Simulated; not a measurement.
CH$_{5}$SSi: several calculations on one system

**1. Relaxation**

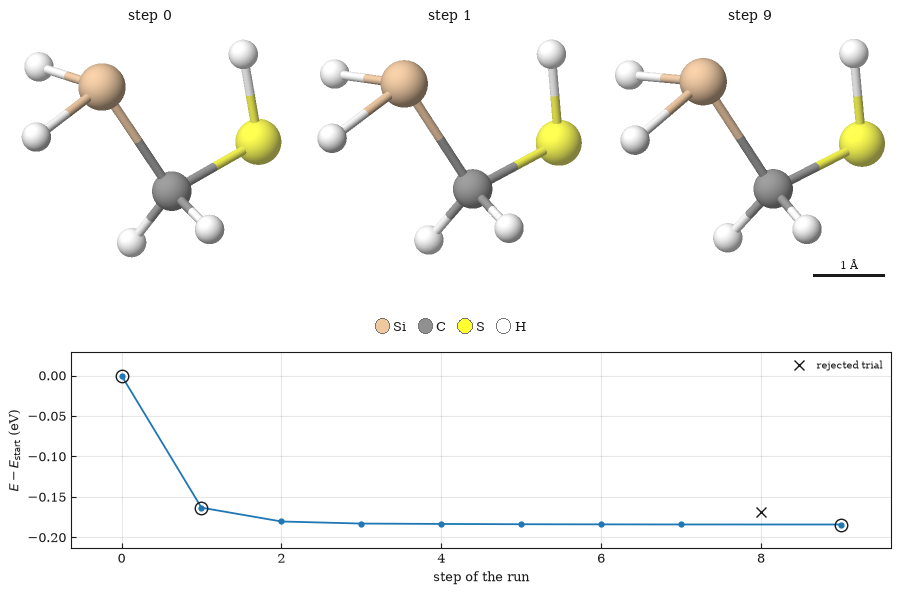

Frames of a relaxation of CH$_{5}$SSi (charge −1), marked on the history of the run. Style: ball-and-stick. Shown at a tilt.

The run was meant to prepare an end point of a later path (inversion) calculation, from a guessed geometry; whether the relaxed structure still is that end point isn't judged here.

Computed with RKS LDA/def2-SVP.

Input
```yaml
crystal:
  periodic: [false, false, false]
  atoms:
    - { symbol: Si, position_ang: [-0.64462, 0.2463, -1.03142] }
    - { symbol: C, position_ang: [0.56352, 0.1836, 0.46155] }
    - { symbol: S, position_ang: [0.71568, -1.55916, 0.91141] }
    - { symbol: H, position_ang: [-1.94431, 0.10239, -0.33324] }
    - { symbol: H, position_ang: [-0.64279, 1.7097, -1.31296] }
    - { symbol: H, position_ang: [0.24358, 0.71945, 1.36301] }
    - { symbol: H, position_ang: [1.56526, 0.54201, 0.20249] }
    - { symbol: H, position_ang: [0.14369, -1.94429, -0.26083] }
total_charge: -1
basis:
  gaussian: { orbitals: def2-SVP }
hamiltonian:
  xc: lda
relax:
  f_tol: 0.015
  max_steps: 40
```

Run as
```bash
dft run input.yaml --threads 1 --pin off --max-ram 2048MiB --backend cpu --events-out ev --progress --plain --runs-dir out
```

What happens along the run?

Answer. After 8 accepted moves (9 points after the start) the energy has fallen by 0.184 eV. The largest force component goes from 1.2 to 0.0019 eV/Å. The line search rejected the trial step at point 8 of the run, counted from 0. The forces were under the threshold at step 5 (counted from 0), but the run went on from there. The atom that moves furthest after the best rigid fit is H4 (0.18 Å). By element the largest moves are H 0.18 Å, Si 0.08 Å, S 0.07 Å, C 0.04 Å. Among the contacts that change: Si1–H5 1.490 → 1.570 Å, Si1–H4 1.482 → 1.562 Å, Si1–C2 1.922 → 1.970 Å, S3–H8 1.360 → 1.393 Å. Bond angles that change, for instance: H4–Si1–H5 100.7° → 92.6°, C2–Si1–H4 100.5° → 96.4°, C2–Si1–H5 100.3° → 96.8°. Cost: 17 s on 1 thread of Arm Neoverse V1, with other jobs on the host, peak memory 0.13 GiB. From step 0 to 1: H4 moves most (0.12 Å), energy −0.163 eV. From step 1 to 9: H4 moves most (0.07 Å), energy −0.021 eV.

Limits of the set-up: the basis has no diffuse functions, which an anion needs.

**2. Relaxation**

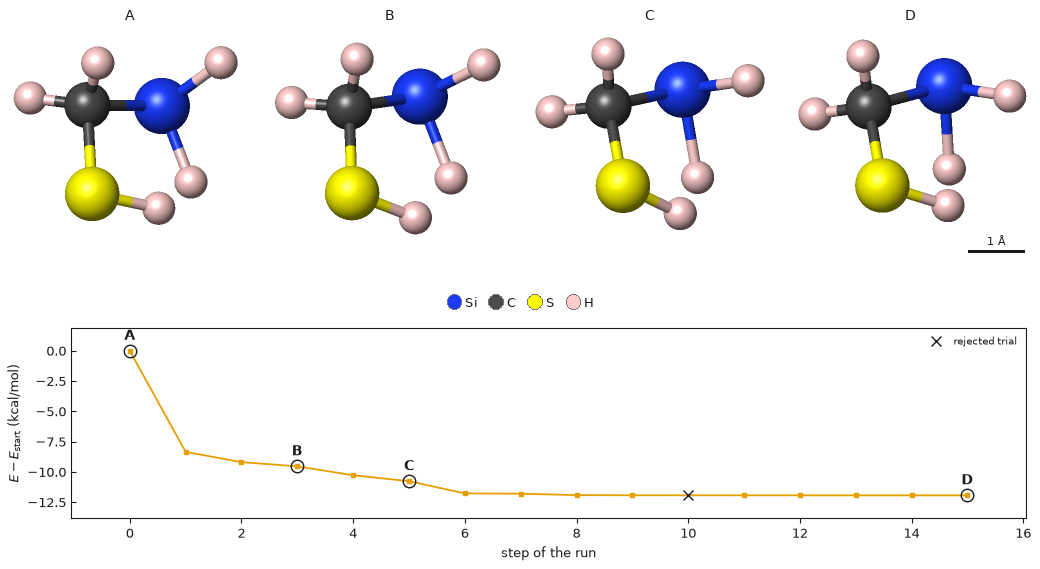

Frames of a relaxation of CH$_{5}$SSi (charge −1), marked on the history of the run. A ball-and-stick model, seen at a tilt.

The run was meant to prepare an end point of a later path (inversion) calculation, from a guessed geometry; whether the relaxed structure still is that end point isn't judged here.

Level of theory: RKS LDA/def2-SVP. Set-up: no spin polarisation; force threshold 0.015 eV/Å; at most 40 steps.

Question: Describe the path.

Answer: Over 14 accepted moves (15 points after the start) the energy falls by 11.9 kcal/mol. Largest force component: 2.5 eV/Å at the start, 0.0079 eV/Å at the end. The line search rejected the trial step at point 10 of the run, counted from 0. The forces were under the threshold at step 11 (counted from 0), but the run went on from there. The atom that moves furthest after the best rigid fit is an H atom (0.76 Å). Largest moves by element: H 0.76 Å, S 0.38 Å, Si 0.36 Å, C 0.04 Å. Among the contacts that change: H–Si 1.482 → 1.568 Å, C–Si 1.922 → 1.962 Å, C–S 1.806 → 1.828 Å, C–H 1.096 → 1.115 Å. Bond angles that change, for instance: Si–C–S 106.1° → 118.1°, H–Si–H 100.7° → 91.6°, Si–C–H 116.1° → 107.9°. Among other motions, groups turn about C–Si by about 50°. From step 0 to 3: the Si atom moves most (0.22 Å), energy −9.53 kcal/mol. From step 3 to 5: an H atom moves most (0.38 Å), energy −1.23 kcal/mol. From step 5 to 15: an H atom moves most (0.29 Å), energy −1.17 kcal/mol.

Limits of the set-up: the basis has no diffuse functions, which an anion needs.

**3. Path**

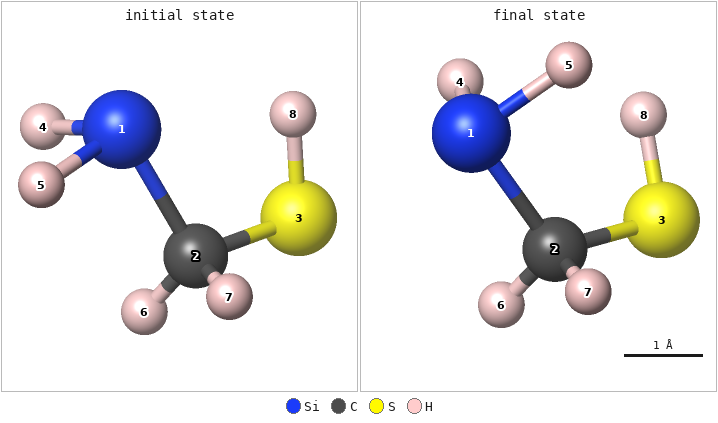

The two relaxed end points of a path for CH$_{5}$SSi (charge −1). The picture is a ball-and-stick view, seen at a tilt.

Computed with RKS LDA/def2-SVP.

The input:
```yaml
crystal:
  periodic: [false, false, false]
  atoms:
    - { symbol: Si, position_ang: [-0.657897, 0.199767, -1.094967] }
    - { symbol: C, position_ang: [0.555561, 0.142381, 0.455427] }
    - { symbol: S, position_ang: [0.756174, -1.590572, 0.954829] }
    - { symbol: H, position_ang: [-1.984966, 0.261929, -0.273691] }
    - { symbol: H, position_ang: [-0.62813, 1.756566, -1.29787] }
    - { symbol: H, position_ang: [0.162221, 0.706795, 1.329821] }
    - { symbol: H, position_ang: [1.545957, 0.576124, 0.1848] }
    - { symbol: H, position_ang: [0.25109, -2.052991, -0.25834] }
total_charge: -1
basis:
  gaussian: { orbitals: def2-SVP }
hamiltonian:
  xc: lda
neb:
  order_check: false
  images: 7
  f_tol: 0.05
  max_iterations: 60
  initial_path: idpp
  final_atoms:
    - { symbol: Si, position_ang: [-0.80766145, 1.12600546, -0.56376965] }
    - { symbol: C, position_ang: [0.54274725, 0.30893344, 0.6024028] }
    - { symbol: S, position_ang: [0.80720126, -1.49606619, 0.48156342] }
    - { symbol: H, position_ang: [-1.87526297, 0.01970043, -0.25689398] }
    - { symbol: H, position_ang: [-0.3123551, 0.35693375, -1.83659506] }
    - { symbol: H, position_ang: [0.27256127, 0.54483979, 1.65802955] }
    - { symbol: H, position_ang: [1.51816001, 0.81036663, 0.40199879] }
    - { symbol: H, position_ang: [-0.14538026, -1.6707143, -0.48672687] }
```

Run as
```bash
dft run input.yaml --threads 1 --pin off --max-ram 2048MiB --backend cpu --events-out ev --progress --plain --runs-dir out
```

Question: What barrier does the band find between them, and by what path?

Answer: The highest point, image 4, lies 1.33 eV above the start and 1.35 eV above the end; the end is at −0.01 eV relative to the start. The motion is an umbrella inversion at Si1. No bond forms or breaks between the ends. Among the angles between lasting bonds that change up to the highest image: H4–Si1–H5 92.6° → 119.9°, C2–Si1–H4 96.4° → 120.2°. The band converged in 12 iterations. The largest component of the band force went from 1.4 to 0.02 eV/Å. The climbing image converged on the top of the path. Its vibrational analysis gives one imaginary mode (767i cm⁻¹), as a transition state must have.

Energies of the converged images:

```tsv
image	path (Å)	E (eV)
0	0.00	0.000
1	0.48	0.012
2	0.97	0.032
3	1.45	0.441
4	1.94	1.334
5	2.36	0.687
6	2.78	0.168
7	3.20	0.035
8	3.62	-0.013
```

The geometry at the top of the path:

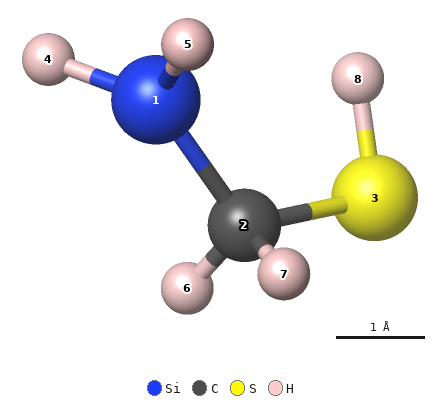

Limits of the set-up: the basis has no diffuse functions, which an anion needs.
